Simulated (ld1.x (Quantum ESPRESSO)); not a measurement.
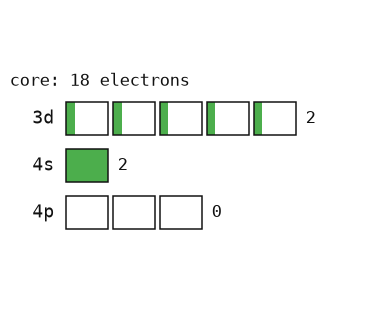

The valence shells of the reference configuration: a box for each of the 2l + 1 orbitals, shaded by the share of the shell that is filled, with the electron count at the right. The shells are those of the unaltered input.

**Run report: Ti, pseudopotential generation**

Titanium (Ti, Z = 22), core [Ar], reference valence 3d2 4s2 4p0, valence charge 4. (This line and the method describe the unaltered input from which the odd one was made.) Level asked for: PAW potential, PBE, scalar-relativistic, made with ld1.x (Quantum ESPRESSO) 7.5.

**What the run reported**

- outcome: refused by the program
- hardware: 1 CPU thread, shared host

**What went wrong**

One thing in this input was made wrong on purpose: rcut and rcutus of 3D swapped. The generator stopped with the message “read_psconfig: rcut or rcutus is wrong”.

**Input**
```
 &input
   title='Ti', zed=22., rel=1, dft='PBE', iswitch=3,
   config='[Ar] 3d2 4s2 4p0',
   nld=3, rlderiv=4.95, eminld=-2.0, emaxld=5.0, deld=0.02
 /
 &inputp
   pseudotype=3, lpaw=.true., tm=.true., lloc=-1, rcloc=3.15,
   nlcc=.false.,
   which_augfun='BG', rmatch_augfun=1.55,
   file_pseudopw='Ti.UPF', file_wfcaegen='ae.wfc', file_wfcncgen='nc.wfc', file_beta='beta', file_chi='chi', file_wfcusgen='us.wfc'
 /
6
4S  1  0   2.00   0.00  2.65  3.30  0.0
4S  1  0   0.00   0.70  2.65  3.30  0.0
4P  2  1   0.00   0.00  4.10  4.55  0.0
4P  2  1   0.00   1.75  4.10  4.55  0.0
3D  3  2   2.00   0.00  1.85  2.15  0.0
3D  3  2   0.00   2.65  2.15  1.85  0.0
 &test
   configts(1)='3d2 4s2 4p0'
 /
```

Launched with:
```bash
ld1.x < Ti.in > Ti.out
```

**The program's output**
```
     Program LD1 v.7.5

 %%%%%%%%%%%%%%%%%%%%%%%%%%%%%%%%%%%%%%%%%%%%%%%%%%%%%%%%%%%%%%%%%%%%%%%%%%%%%%
     Error in routine read_psconfig (1):
     rcut or rcutus is wrong
 %%%%%%%%%%%%%%%%%%%%%%%%%%%%%%%%%%%%%%%%%%%%%%%%%%%%%%%%%%%%%%%%%%%%%%%%%%%%%%

     stopping ...
```

Cost: the calculation behind this lasted 0.02 s of wall time on one thread (processor not recorded).
